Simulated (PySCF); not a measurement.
# [OsOCl4]2+: from a template to the relaxed complex, part 2 of 2

Task: relax [OsOCl4]2+, compute its harmonic modes and analyse its electrons. The structure is generated, not taken from experiment.

PySCF 2.14.0; B3LYP, Os def2-SVP with ECP60, O def2-SVP, Cl def2-SVP; scalar-relativistic core potentials, no spin–orbit coupling. Earlier steps stand in the parts before.

**6. Displaced along the imaginary mode**

No symmetry is imposed.

The input, run.py (the lines that set the calculation):

```python
mol = gto.M(atom='''
Os     0.02522    -0.00189     0.16995
O     -0.24930     0.01864     1.86402
Cl    -0.15808     0.01182    -2.11623
Cl     2.19672    -0.00824     0.15839
Cl    -1.03583     1.97714     0.08303
Cl    -1.02725    -1.97889     0.08927''',
    basis={'Os': 'def2-SVP', 'O': 'def2-SVP', 'Cl': 'def2-SVP'},
    ecp={'Os': 'def2-SVP'},
    charge=2, spin=0)
mf = dft.RKS(mol, xc='B3LYP')
mf.grids.atom_grid = (50, 194)
mf = mf.density_fit()  # fitting sets: Os def2-universal-JKFIT, O def2-universal-JKFIT, Cl def2-universal-JKFIT
mf.conv_tol = 1e-08; mf.max_cycle = 55
mf.kernel(dm0)  # dm0: an SCF of this state at this start
# quasi-Newton relaxation in Cartesian coordinates to a largest gradient under 0.00045 Eh/bohr, steps kept in the point group
```

Launch:

```bash
$ OMP_NUM_THREADS=2 python run.py
```

No log is kept here; the results follow.

Run time: 1.7 min. Hardware: 2 threads of Arm Neoverse V1, shared host.

Relaxation path:

| step | energy from step 1 (eV) | largest force component (eV/Å) |
| --- | --- | --- |
| 1 | 0.0000 | 1.2076 |
| 2 | -0.0261 | 0.4924 |
| 3 | -0.0313 | 0.0891 |
| 4 | -0.0348 | 0.1373 |
| 5 | -0.0371 | 0.1652 |
| 6 | -0.0431 | 0.2567 |
| 7 | -0.0481 | 0.3617 |
| 8 | -0.0577 | 0.2135 |
| 9 | -0.0650 | 0.1910 |
| 10 | -0.0653 | 0.0405 |
| 11 | -0.0660 | 0.0324 |
| 12 | -0.0663 | 0.0395 |
| 13 | -0.0676 | 0.1542 |
| 14 | -0.0687 | 0.2556 |
| 15 | -0.0705 | 0.2045 |
| 16 | -0.0726 | 0.0699 |
| 17 | -0.0727 | 0.0510 |
| 18 | -0.0728 | 0.0148 |
| 19 | -0.0729 | 0.0064 |

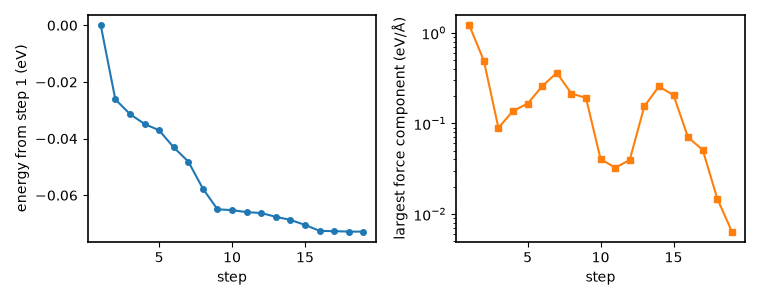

Energy and force, step by step.

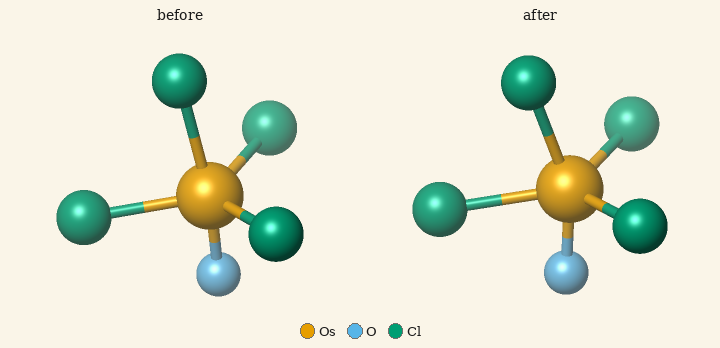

The geometry before (left) and after (right).

Close pairs (by a distance rule), those that changed most:

| bond | before (Å) | after (Å) | change (Å) |
| --- | --- | --- | --- |
| Os1–Cl5 | 2.247 | 2.312 | +0.065 |
| Os1–Cl6 | 2.241 | 2.191 | -0.050 |
| Os1–Cl3 | 2.294 | 2.265 | -0.029 |
| Os1–O2 | 1.716 | 1.690 | -0.026 |
| Os1–Cl4 | 2.172 | 2.186 | +0.014 |

It ends in C1 at E = -2005.263275 Eh.

```
Os    0.0080   -0.0859    0.1677
O    -0.2167    0.2161    1.8155
Cl   -0.1393    0.1881   -2.0757
Cl    2.1924   -0.1702    0.1643
Cl   -1.1348    1.9216    0.0706
Cl   -0.9580   -2.0511    0.1060
```

**7. The relaxed geometry turned into its symmetry frame**

The input, run.py (the lines that set the calculation):

```python
mol = gto.M(atom='''
Os     0.01755    -0.03720     0.16608
O     -0.20716     0.26483     1.81384
Cl    -0.12977     0.23682    -2.07733
Cl     2.20192    -0.12154     0.16267
Cl    -1.12527     1.97025     0.06899
Cl    -0.94845    -2.00245     0.10433''',
    basis={'Os': 'def2-SVP', 'O': 'def2-SVP', 'Cl': 'def2-SVP'},
    ecp={'Os': 'def2-SVP'},
    charge=2, spin=0)
mf = dft.RKS(mol, xc='B3LYP')
mf.grids.atom_grid = (50, 194)
mf = mf.density_fit()  # fitting sets: Os def2-universal-JKFIT, O def2-universal-JKFIT, Cl def2-universal-JKFIT
mf.conv_tol = 1e-08; mf.max_cycle = 55
mf.kernel(dm0)  # dm0: free metal ions and neutral atoms
```

Launch:

```bash
$ OMP_NUM_THREADS=2 python run.py
```

The log of the run:

```text
init E= -2006.52594929519
  HOMO = -0.750893504558576  LUMO = -0.738338887439308  gap/eV = 0.34163
cycle= 1 E= -2004.47475334283  delta_E= 2.05  |g|= 1.77  |ddm|= 4.18
  HOMO = -0.44450902990634  LUMO = -0.425701276407753  gap/eV = 0.51179
cycle= 2 E= -1996.84393843064  delta_E= 7.63  |g|= 4.35  |ddm|= 5.25
  HOMO = -0.674558552173603  LUMO = -0.562022621616113  gap/eV = 3.06226
cycle= 3 E= -2004.25046005723  delta_E= -7.41  |g|= 2.12  |ddm|= 4.49
  HOMO = -0.700373546119068  LUMO = -0.66292926911011  gap/eV = 1.01891
cycle= 4 E= -2004.59557026472  delta_E= -0.345  |g|= 1.83  |ddm|= 2.63
  HOMO = -0.71960124789431  LUMO = -0.644016992691635  gap/eV = 2.05675
cycle= 5 E= -2005.14712067352  delta_E= -0.552  |g|= 0.577  |ddm|= 1.72
  HOMO = -0.69925816663188  LUMO = -0.645793661394989  gap/eV = 1.45484
cycle= 6 E= -2005.23251461655  delta_E= -0.0854  |g|= 0.308  |ddm|= 1.11
  HOMO = -0.719557725815765  LUMO = -0.641810896847514  gap/eV = 2.11560
cycle= 7 E= -2005.25246676852  delta_E= -0.02  |g|= 0.18  |ddm|= 0.504
  HOMO = -0.714323950752795  LUMO = -0.638170729562375  gap/eV = 2.07223
cycle= 8 E= -2005.26213404453  delta_E= -0.00967  |g|= 0.0619  |ddm|= 0.293
  HOMO = -0.715898200209843  LUMO = -0.639192983600038  gap/eV = 2.08726
cycle= 9 E= -2005.26323519463  delta_E= -0.0011  |g|= 0.0128  |ddm|= 0.0721
  HOMO = -0.716097537909051  LUMO = -0.638965298874366  gap/eV = 2.09888
cycle= 10 E= -2005.26325658576  delta_E= -2.14e-05  |g|= 0.00889  |ddm|= 0.0141
  HOMO = -0.716020224349763  LUMO = -0.638913369540313  gap/eV = 2.09818
cycle= 11 E= -2005.26326691618  delta_E= -1.03e-05  |g|= 0.00558  |ddm|= 0.00749
  HOMO = -0.715973713748474  LUMO = -0.638943824079903  gap/eV = 2.09609
cycle= 12 E= -2005.26327090484  delta_E= -3.99e-06  |g|= 0.00374  |ddm|= 0.00751
  HOMO = -0.716017498540652  LUMO = -0.638906318886719  gap/eV = 2.09830
cycle= 13 E= -2005.26327481946  delta_E= -3.91e-06  |g|= 0.000176  |ddm|= 0.00427
  HOMO = -0.7160050279749  LUMO = -0.638904116501608  gap/eV = 2.09802
cycle= 14 E= -2005.26327483271  delta_E= -1.33e-08  |g|= 0.000117  |ddm|= 0.000487
  HOMO = -0.716001540490737  LUMO = -0.63890824790047  gap/eV = 2.09782
cycle= 15 E= -2005.26327483771  delta_E= -5e-09  |g|= 2.48e-05  |ddm|= 0.000187
  HOMO = -0.716004164199057  LUMO = -0.63890892826615  gap/eV = 2.09787
Extra cycle  E= -2005.26327483743  delta_E= 2.76e-10  |g|= 7.13e-05  |ddm|= 0.000144
converged SCF energy = -2005.26327483743
```

It took 3.3 s on 2 threads of Arm Neoverse V1, shared host.

Result: E = -2005.263275 Eh, HOMO -19.48 eV, LUMO -17.39 eV, Mulliken charge on Os1 +0.82 e. 

**8. Harmonic vibrations**

Changes to run.py (the lines that set the calculation) since step 7:

```diff
@@ -13,3 +13,4 @@
 mf = mf.density_fit()  # fitting sets: Os def2-universal-JKFIT, O def2-universal-JKFIT, Cl def2-universal-JKFIT
-mf.conv_tol = 1e-08; mf.max_cycle = 55
-mf.kernel(dm0)  # dm0: free metal ions and neutral atoms
+mf.conv_tol = 1e-10; mf.max_cycle = 55
+mf.kernel(dm0)  # dm0: the density of the relaxed state
+# Hessian and dipole derivatives by central differences of gradients, 0.02 bohr
```

Launch:

```bash
$ OMP_NUM_THREADS=2 python run.py
```

The driver keeps no SCF log for this step, only its results.

Run time: 2.9 min. Hardware: 2 threads of Arm Neoverse V1, shared host.

Point group C1; negative numbers are unstable modes, and those under 60 cm⁻¹ are near the numerical noise:

| cm⁻¹ | km/mol |
| --- | --- |
| 36 | 2.7 |
| 112 | 2.5 |
| 167 | 0.2 |
| 169 | 0.1 |
| 200 | 0.1 |
| 254 | 4.0 |
| 288 | 0.6 |
| 356 | 2.6 |
| 389 | 7.0 |
| 428 | 5.3 |
| 435 | 10.2 |
| 976 | 37.4 |

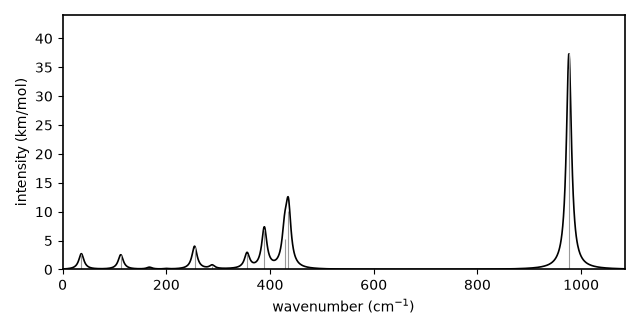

The infrared spectrum from the harmonic lines. Lines are broadened to a width of 12 cm⁻¹ (Lorentzian).

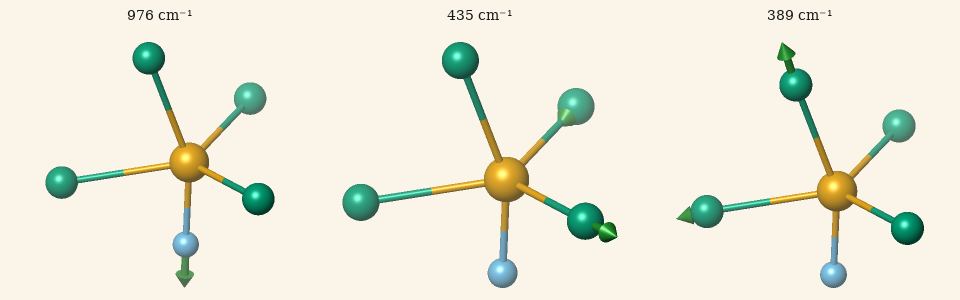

How the atoms move in 3 of the modes.

**9. Charges, bond orders and levels**

The input, run.py (the lines that set the calculation):

```python
mol = gto.M(atom='''
Os     0.00799    -0.08589     0.16772
O     -0.21672     0.21614     1.81548
Cl    -0.13933     0.18813    -2.07569
Cl     2.19236    -0.17023     0.16431
Cl    -1.13482     1.92156     0.07063
Cl    -0.95801    -2.05113     0.10597''',
    basis={'Os': 'def2-SVP', 'O': 'def2-SVP', 'Cl': 'def2-SVP'},
    ecp={'Os': 'def2-SVP'},
    charge=2, spin=0)
mf = dft.RKS(mol, xc='B3LYP')
mf.grids.atom_grid = (75, 302)
mf = mf.density_fit()  # fitting sets: Os def2-universal-JKFIT, O def2-universal-JKFIT, Cl def2-universal-JKFIT
mf.conv_tol = 1e-09; mf.max_cycle = 55
mf.kernel(dm0)  # dm0: the density of the relaxed state
```

Launch:

```bash
$ OMP_NUM_THREADS=2 python run.py
```

The log of the run:

```text
init E= -2005.26323612474
  HOMO = -0.716013651764332  LUMO = -0.638914046607399  gap/eV = 2.09799
cycle= 1 E= -2005.26323604124  delta_E= 8.35e-08  |g|= 0.000641  |ddm|= 0.001
  HOMO = -0.715972044934816  LUMO = -0.638845924255106  gap/eV = 2.09871
cycle= 2 E= -2005.263232802  delta_E= 3.24e-06  |g|= 0.00363  |ddm|= 0.00378
  HOMO = -0.715984144898096  LUMO = -0.638899901786022  gap/eV = 2.09757
cycle= 3 E= -2005.2632361137  delta_E= -3.31e-06  |g|= 0.000417  |ddm|= 0.0031
  HOMO = -0.71599924244152  LUMO = -0.638905887048881  gap/eV = 2.09782
cycle= 4 E= -2005.26323615098  delta_E= -3.73e-08  |g|= 9.73e-05  |ddm|= 0.000362
  HOMO = -0.716002611401054  LUMO = -0.63890193485086  gap/eV = 2.09802
cycle= 5 E= -2005.26323615271  delta_E= -1.73e-09  |g|= 3.79e-05  |ddm|= 0.000116
  HOMO = -0.716000668466605  LUMO = -0.638902569623277  gap/eV = 2.09795
cycle= 6 E= -2005.26323615302  delta_E= -3.05e-10  |g|= 1.86e-05  |ddm|= 5.88e-05
  HOMO = -0.716003801804646  LUMO = -0.638903125267688  gap/eV = 2.09802
Extra cycle  E= -2005.26323615131  delta_E= 1.7e-09  |g|= 7.31e-05  |ddm|= 0.00012
converged SCF energy = -2005.26323615131
```

It took 23 s on 2 threads of Arm Neoverse V1, shared host.

Read off: E = -2005.263236 Eh, HOMO -19.48 eV, LUMO -17.39 eV, Mulliken charge on Os1 +0.82 e, largest force component 0.013 eV/Å. 

Löwdin charges:

| atom | value (e) |
| --- | --- |
| Os1 | -0.39 |
| O2 | 0.19 |
| Cl3 | 0.50 |
| Cl4 | 0.61 |
| Cl5 | 0.49 |
| Cl6 | 0.60 |

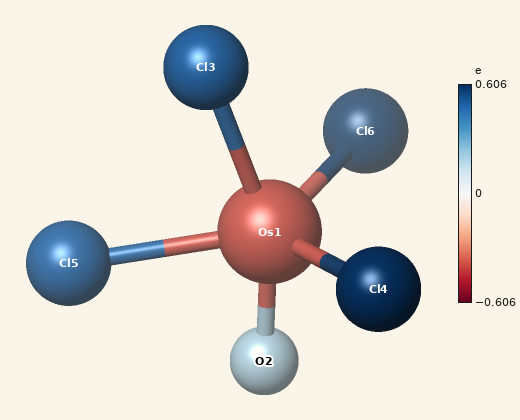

Löwdin charges, as colours on the atoms.

Mulliken charges: Os1 +0.82, O2 +0.00, Cl3 +0.27, Cl4 +0.32, Cl5 +0.26, Cl6 +0.32 e.

Contacts (the nearest donor of each ligand) and Mayer bond orders:

| contact | distance (Å) | bond order |
| --- | --- | --- |
| Os1–O2 (O) | 1.690 | 1.84 |
| Os1–Cl3 (Cl) | 2.265 | 1.28 |
| Os1–Cl4 (Cl) | 2.186 | 1.26 |
| Os1–Cl5 (Cl) | 2.312 | 1.13 |
| Os1–Cl6 (Cl) | 2.191 | 1.25 |

Mulliken populations of Os1 outside the core potential: s 2.64, p 6.36, d 6.04, f 0.14.

Orbitals, density, ELF and potential are computed afterwards from the orbital file.

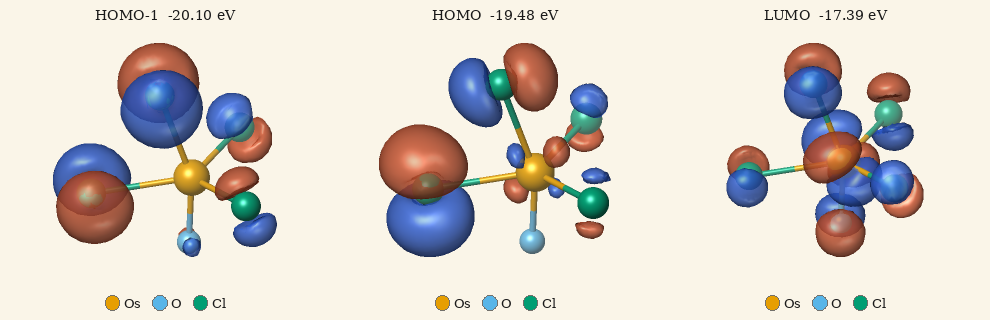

Frontier orbitals at B3LYP; each surface holds 70 % of the orbital's density, blue and red mark the sign.

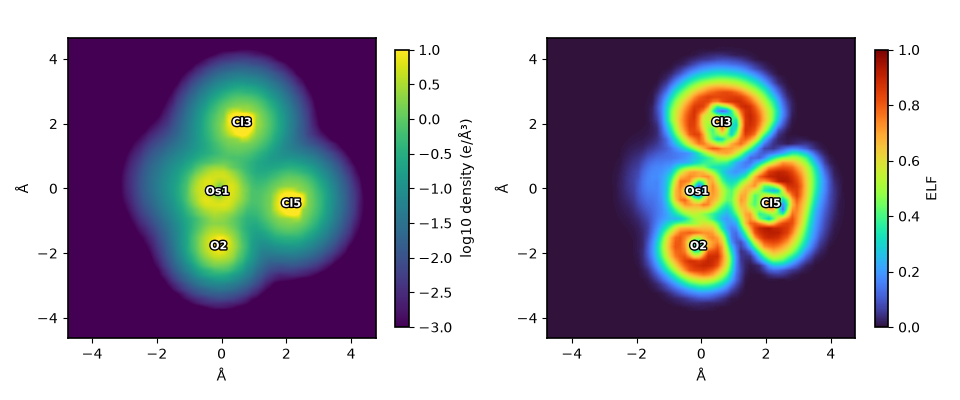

Density (left) and ELF (right) in a plane through or near 4 of the atoms.

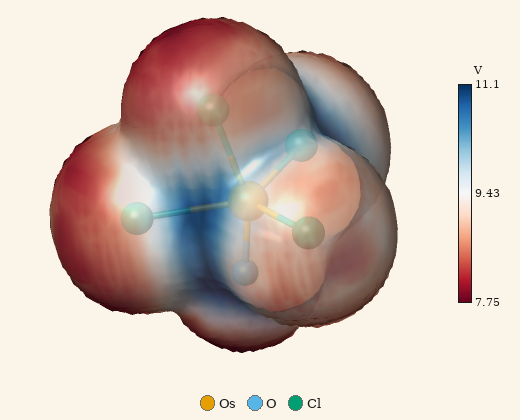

The potential that a unit positive charge feels on the 0.002 e/bohr³ surface, from 7.75 to 11.11 V.

**10. What came out**

What follows sums up all 2 parts.

| quantity | value |
| --- | --- |
| state and point group | singlet, C1 |
| first geometry: modes | -74 to 965 cm⁻¹, 2 unstable |
| first geometry: strongest infrared band (modes within 1.5 cm⁻¹ summed) | 965 cm⁻¹ (35 km/mol) |
| modes | 36 to 976 cm⁻¹, none unstable |
| strongest infrared band (modes within 1.5 cm⁻¹ summed) | 976 cm⁻¹ (37 km/mol) |
| zero-point energy | 0.236 eV |
| ideal gas, 298 K, 1 bar | S = 403.4, Cp = 113.8 J/(mol K) |
| metal–ligand contacts | 1.69 to 2.31 Å |
| frontier levels | HOMO -19.48 eV, LUMO -17.39 eV |
| dipole about the centre of mass | 1.65 D |
| mean polarisability | 13.6 Å³ |

**Reading.** At the first geometry 2 modes are unstable, so this structure is a saddle point; the molecule was then pushed along the lowest one and relaxed again. All modes are real within the noise of the softest ones, so the structure is a minimum. The metal carries -0.39 e by Löwdin's partition against a formal +8, and bond orders to the nearest donors reach 1.84. Both measures hang on the basis. Leaving the first, C3v structure gained 0.06 eV and gave C1. One start shape was tried, so another isomer may lie lower. These are double-zeta-type bases without diffuse functions. Spin–orbit coupling is left out.
